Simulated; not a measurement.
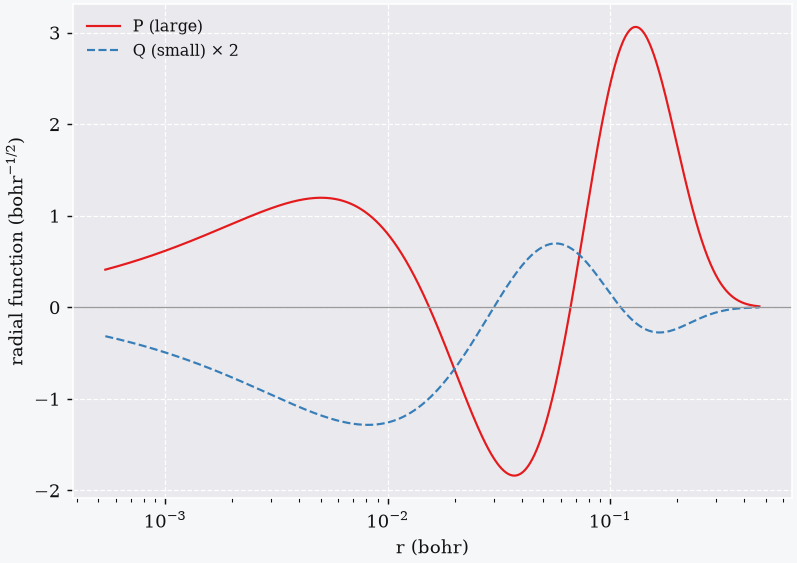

The neptunium ion Np⁷⁵⁺ in the configuration [Ar]. Level of theory: Dirac Kohn-Sham, PBE, spin-unpolarised, spherical densities, finite nucleus. Computed with the in-house radial solver.

```
Z 93
configuration [Ar] 4s0 3d0 4p0
relativity Dirac
functional pbe,pbe
spin unpolarised
j_filling energy
nucleus finite rms 5.7436 fm
c 137.035999084
```

The plot shows the large and small radial components of one occupied spinor.

> Which spinor (n, l, j) is it?

It is 3s1/2. The spinor has κ = −1: the large component has l = 0 and 2 radial nodes (r = 0.0154 and 0.0663 bohr), the small one has l = 1. The small component carries 1.2 % of the norm; ⟨r⟩ = 0.137 bohr and the eigenvalue is −11.27 keV. The nodes of P give n − l − 1 and its extent picks the shell; Q has as many nodes as P for κ < 0 and one more for κ > 0.

Cost: the run behind this took 0.06 s of wall time on one thread (processor not recorded).
